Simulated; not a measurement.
## Run report: CBrF3, single-point calculation

- system: CBrF3, multiplicity 3
- method: RPA (PBE)/def2-SVP, UKS

The geometry is that of the parent species in another charge or spin state. The geometry comes from this level: PBE0-D4/def2-TZVP.

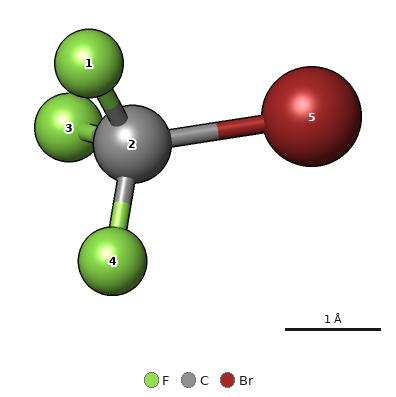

Fig. 1: The input geometry (ball-and-stick view, seen at a tilt; atoms are numbered from 1 in the order of the input). Bond lengths as drawn: Br–C 1.93 Å and C–F 1.32 Å.

The input:
```yaml
crystal:
  periodic: [false, false, false]
  atoms:
    - symbol: F
      position_ang: [0.037000, 0.053990, 1.362470]
    - symbol: C
      position_ang: [0.040800, -0.093400, 0.049910]
    - symbol: F
      position_ang: [-0.703820, -1.138350, -0.263400]
    - symbol: F
      position_ang: [1.279480, -0.318030, -0.349770]
    - symbol: Br
      position_ang: [-0.653460, 1.495800, -0.799190]
basis:
  gaussian: {orbitals: def2-SVP}
magnetization: {spin_polarized: true, initial_magnetization: 2}
hamiltonian: {xc: pbe}
correlation: {method: rpa, frozen_orbitals: {Br: 9, C: 1, F: 1}}
accuracy: high
```

Launch command:
```bash
dft run job.yaml --threads 1 --pin off --max-ram 3480MiB --events-out events.jsonl --progress --plain --runs-dir runs
```

The program's output:
```
Functional definition: PBE
  name "PBE"
  parameter kappa = 0.804
  parameter beta = 0.06672455060314922
  exchange = pbe_x(kappa = kappa, mu = beta*pi^2/3)
  correlation = pbe_c(beta = beta)
1775 factors; integrals over basis functions are off by at most 1.1e-8 eV
mean field evaluation 1: about -79190.9026 eV, gradient 2.6e1 eV
mean field evaluation 2: about -79190.8973 eV, gradient 2.6e1 eV
mean field evaluation 4: about -79192.4373 eV, gradient 1.0e1 eV
mean field evaluation 8: about -79192.9626 eV, gradient 3.7e-1 eV
mean field evaluation 16: about -79192.9619 eV, gradient 2.4e-2 eV
mean field evaluation 32: about -79192.9621 eV, gradient 5.4e-8 eV
mean field evaluation 64: about -79192.9621 eV, gradient 7.5e-4 eV
mean field evaluation 96: about -79192.9621 eV, gradient 6.3e-3 eV
mean field evaluation 128: about -79192.9621 eV, gradient 6.1e-4 eV
mean field -79192.96206520 eV, -2910.2876769783 hartree, gradient 5.4e-8 eV, S^2 2.002229; 9 other end points of the search recorded, 0 dependent functions left out
13 core orbitals not correlated: weight in the atoms' cores, before any rotation towards them, 1.000 or more for the frozen orbitals, at most 0.000 for the correlated occupied ones
reference -79123.55235342 eV, -2907.7369171183 hartree; 22, 20 occupied and 53, 55 virtual orbitals, 1775 factors
Total energy: -79158.92067388 eV, -2909.0366789215 hartree
```

Key numbers:

| quantity | value |
| --- | --- |
| outcome | converged |
| total energy | −2909.036679 hartree |
| SCF energy | −2910.287677 hartree |
| correlation energy | −1.299762 hartree |
| basis functions | 88 |
| ⟨S²⟩ | 2.002 |
| SCF solution under orbital rotations | stable |
| hardware | 1 thread of Arm Neoverse V2, 24 GiB of memory available, shared host |
| wall time | 85 s |
| peak memory | 0.41 GiB |
